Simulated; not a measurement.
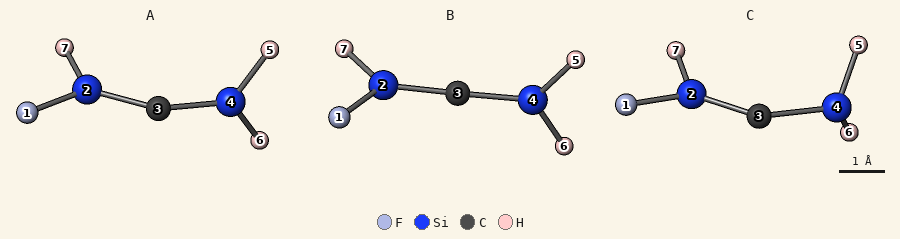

3 geometries from one relaxation of CH3FSi2, in shuffled order. The picture is a ball-and-stick view, seen from a free direction.



Computed with RKS PBE-D4/def2-SVP. Settings: force threshold 0.03 eV/Å; at most 250 steps.

**Put them in the order of the run, from the start to the converged end.**

C, A, B. They are steps 0, 2, 8, at +107.3 kJ/mol, +13.9 kJ/mol relative to the last. The atom that moves furthest after the best rigid fit is C3 (0.85 Å). Largest moves by element: C 0.85 Å, H 0.72 Å, F 0.56 Å, Si 0.31 Å. Among the contacts that change: C3–Si4 1.831 → 1.694 Å, Si2–H7 1.420 → 1.488 Å, F1–Si2 1.586 → 1.635 Å, Si2–C3 1.661 → 1.680 Å. Bond angles that change, for instance: Si2–C3–Si4 139.0° → 178.3°, C3–Si4–H5 113.9° → 124.0°, F1–Si2–H7 96.2° → 106.1°. The energy falls by 107.3 kJ/mol in 7 accepted moves (8 points after the start). The largest force component goes from 3.2 to 0.022 eV/Å. The line search rejected the trial step at point 6 of the run, counted from 0.

The run behind this (7 atoms in its input) took 4.3 s on 2 threads of AMD EPYC 9R45. Launch command: `dft run in.yaml --threads 2 --pin off --events-out ev --progress --plain --max-ram 4352MiB`. The host was shared with other jobs. The program was a development build.
